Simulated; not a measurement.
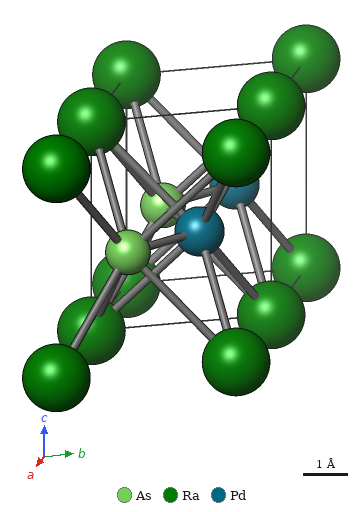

Crystalline RaAsPd (built on the BaAsPd-type type) (coarse preliminary run), before the relaxation. Style: ball-and-stick. Shown: the cell of the calculation, repeated 2 × 1 × 1 with one cell outlined, slightly off an axis.

Case: volume 28.056 Å^3/atom.

These are results of an electronic-structure code, DFT PBE, scalar-relativistic, plane waves, PAW, not measurements.

Input
```yaml
crystal:
  lattice:
    - [4.4095554793, -1.0e-10, 0.0]
    - [-2.2047777395, 3.8187870645, 0.0]
    - [0.0, 0.0, 4.9984086907]
  atoms:
    - { symbol: As, position: [0.6666666667, 0.3333333333, 0.5] }
    - { symbol: Ra, position: [0.0, 0.0, 0.0] }
    - { symbol: Pd, position: [0.3333333333, 0.6666666667, 0.5] }
basis:
  ecutwfc: 600
  ecutrho_ratio: 5
kpoints:
  mp_grid: { grid: [6, 6, 4] }
hamiltonian:
  xc: pbe
scf:
  occupations: { method: gaussian, width: 0.05 }
output:
  forces: true
  stress: true
  eigenvalues: true
relax:
  f_tol: 0.04
  max_steps: 40
  cell: { stress_tol: 0.4, fix: [volume] }
```

> Where does the relaxation end?

The atoms keep their places relative to the cell (all moves are under 0.005 Å). The drawn cell changes at constant volume: a = b 4.410 → 4.428 Å (+0.4 %), c 4.998 → 4.956 Å (−0.8 %). Among the contacts that change: As1–Pd3 2.546 → 2.557 Å, Ra2–Pd3 3.568 → 3.561 Å, As1–Ra2 3.568 → 3.561 Å. The space group stays P-6m2 (No. 187). The energy falls by 0.8 meV per atom in 1 accepted move (2 points after the start). All forces vanish by symmetry, so only the cell relaxes. The pressure goes from 0.10 to −0.02 GPa. At 1 point the geometry stayed and the basis and grid were re-selected for the new cell (energy shift of less than 0.05 meV per atom at most each time).

History of the run:

```
step  E − E(0), meV/atom  pressure, GPa                      note
   0                0.00           0.10                          
   1               -0.80          -0.02                          
   2               -0.80          -0.02  same geometry, new basis
```

The structure at the end:

```
As Ra Pd
1.0
     4.42830    0.00000    0.00000
    -2.21415    3.83502    0.00000
     0.00000    0.00000    4.95619
As Ra Pd
1 1 1
Direct
  0.66667 0.33333 0.50000
  0.00000 0.00000 0.00000
  0.33333 0.66667 0.50000
```

The end point in the same view:

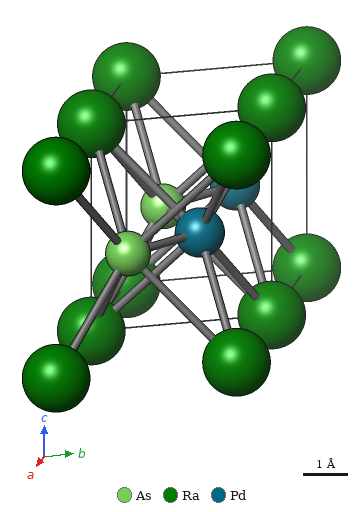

Timing: the PBE fixed-volume relaxation behind this (3 atoms in its input) took 34 s of wall time on 2 threads (processor not recorded). The program was a development build.
